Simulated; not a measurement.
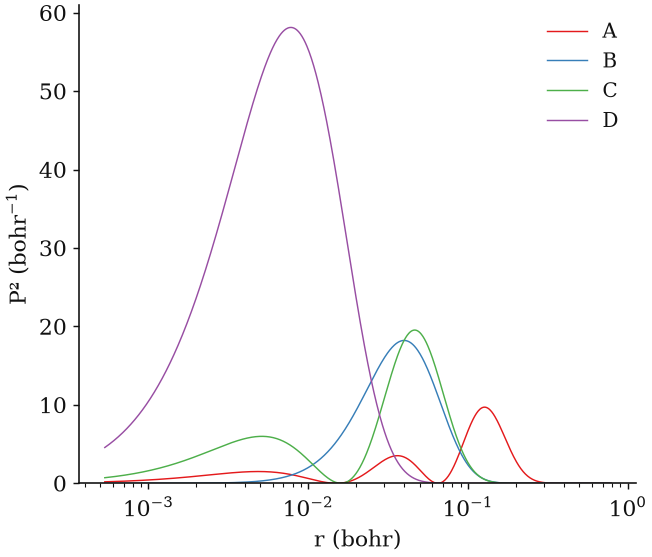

System: the Pu⁷⁸⁺ ion, configuration [Ne] 3s2 3p4. Theory: scalar-relativistic Kohn-Sham, LDA (Slater exchange, Perdew-Wang correlation), spin-unpolarised, spherical densities, point nucleus (computed with the in-house radial solver).

The plot shows the radial probability densities P² of 2s, 2p, 1s and 3s.

Which curve belongs to which orbital?

Answer. A is 3s; B is 2p; C is 2s; D is 1s. 1s: outer maximum at 0.00780 bohr, ⟨r⟩ = 0.0132 bohr, 0 nodes, eigenvalue −129.6 keV; 2p: outer maximum at 0.0399 bohr, ⟨r⟩ = 0.0514 bohr, 0 nodes, eigenvalue −26.01 keV; 2s: outer maximum at 0.0465 bohr, ⟨r⟩ = 0.0550 bohr, 1 node, eigenvalue −30.04 keV; 3s: outer maximum at 0.127 bohr, ⟨r⟩ = 0.135 bohr, 2 nodes, eigenvalue −11.95 keV.

Run time: the run behind this took 0.08 s on one thread (processor not recorded).
